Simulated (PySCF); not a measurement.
**Excited-state calculation, with input and output: CCl₄**

CCl₄ (tetrachloromethane), SMILES ClC(Cl)(Cl)Cl, computed with TDDFT PBE0/def2-SVPD, vertical, gas phase, core orbitals frozen in the response (PySCF 2.14.0).

The geometry comes from this level: PBE0-D3(BJ)/ma-def2-SVP.

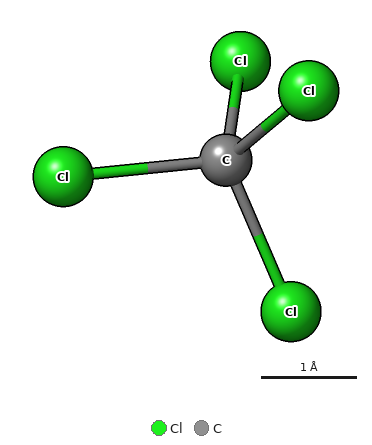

*The structure (ball-and-stick view, seen at a tilt).*

Bond lengths as drawn: C–Cl 1.77 Å.

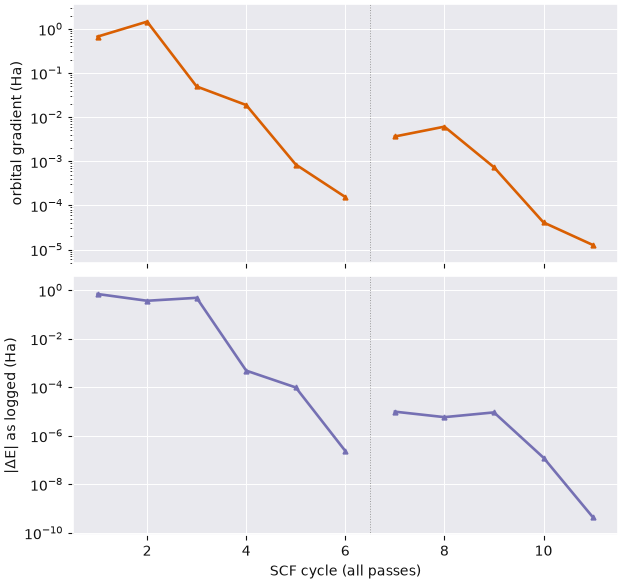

*Convergence of the self-consistent field: orbital gradient and size of the energy change against the SCF cycle. The dotted line marks the change from a coarse to the final integration grid.*

The first 6 cycles use a coarse grid, the final grid takes over at cycle 7, and the field converges after 11 cycles in all.

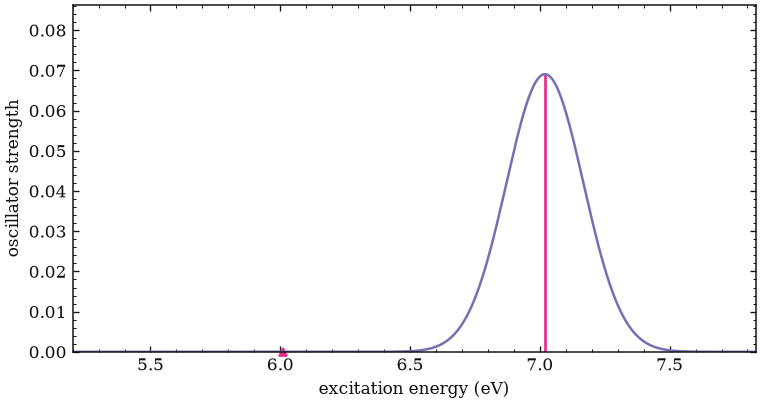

*Computed excitations as sticks (degenerate states added up, dark ones marked on the axis), with a Gaussian envelope of 0.35 eV full width at half maximum, scaled to the tallest.*

Of the 6 states the lowest lies at 6.01 eV (f = 0.000); the strongest line is at 7.02 eV, or 177 nm (f = 0.069, summed over 3 states that lie within 0.004 eV).

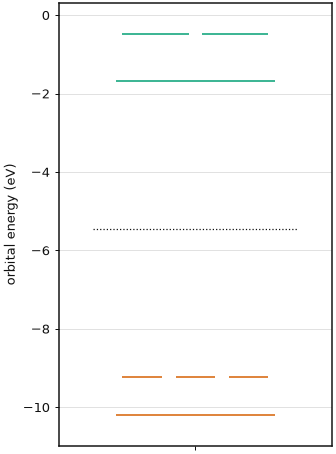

*Orbital energies near the frontier; the dotted line parts filled from empty levels, and levels within 0.02 eV of each other stand side by side.*

Highest filled −9.22 eV, lowest empty −1.69 eV, 7.53 eV apart.

These pictures come from the run below.

Input file
```
{"job": {"kind": "uv", "xc": "PBE0", "basis": "def2-SVPD", "nstates": 6, "ntriplets": 0}, "charge": 0, "multiplicity": 1}
Cl     1.342476    -1.156591    -0.084033
C      0.003463     0.001558    -0.006815
Cl     0.648866     1.651503     0.010263
Cl    -1.041396    -0.209198    -1.422381
Cl    -0.936113    -0.280329     1.468697
```

The first line tells a small driver script what to run in PySCF; the rest is the geometry in Å.

Launched with:
```bash
OMP_NUM_THREADS=1 python <driver script> task.json out
```

The program's output
```
coarse grid: 7584 points
cycle   1  E = -1877.3472354710  dE =  6.873e-01  |g| = 6.697e-01  |ddm| = 2.918e+00
cycle   2  E = -1876.9848625214  dE =  3.624e-01  |g| = 1.463e+00  |ddm| = 1.943e+00
cycle   3  E = -1877.4637984659  dE = -4.789e-01  |g| = 4.958e-02  |ddm| = 1.377e+00
cycle   4  E = -1877.4642766844  dE = -4.782e-04  |g| = 1.882e-02  |ddm| = 8.345e-02
cycle   5  E = -1877.4643735704  dE = -9.689e-05  |g| = 8.443e-04  |ddm| = 2.818e-02
cycle   6  E = -1877.4643738035  dE = -2.331e-07  |g| = 1.547e-04  |ddm| = 2.145e-03
final grid: 58192 points
cycle   7  E = -1877.6506295856  dE = -9.729e-06  |g| = 3.651e-03  |ddm| = 2.211e-02
cycle   8  E = -1877.6506237951  dE =  5.790e-06  |g| = 6.093e-03  |ddm| = 1.051e-02
cycle   9  E = -1877.6506328754  dE = -9.080e-06  |g| = 7.336e-04  |ddm| = 6.379e-03
cycle  10  E = -1877.6506329986  dE = -1.232e-07  |g| = 4.111e-05  |ddm| = 9.980e-04
cycle  11  E = -1877.6506329990  dE = -4.247e-10  |g| = 1.262e-05  |ddm| = 8.427e-05
converged SCF energy = -1877.6506329990

Static polarisability (au): isotropic 68.942, principal 68.932 68.946 68.948

Singlet excitations
state   eV       nm        f      main configurations
  1   6.0110    206.3   0.00000   H->L 0.96
  2   6.0118    206.2   0.00000   H-1->L 0.66, H-2->L 0.31
  3   6.0119    206.2   0.00000   H-2->L 0.65, H-1->L 0.31
  4   7.0194    176.6   0.02299   H-3->L 0.38, H-4->L 0.29, H-5->L 0.10
  5   7.0198    176.6   0.02302   H-4->L 0.47, H-3->L 0.23
  6   7.0199    176.6   0.02305   H-5->L 0.61, H-3->L 0.15
```

Results in brief

```csv
quantity,value
outcome,converged
total energy,−1877.650633 hartree
HOMO,−9.22 eV
LUMO,−1.69 eV
dipole moment,0.00 D
mean polarisability,68.94 a.u.
lowest excitation,6.01 eV
hardware,"1 CPU thread, shared host"
wall time,7.1 s
peak memory,0.55 GiB
```

Hardware: one thread of Arm Neoverse V1. The machine was shared with other jobs.
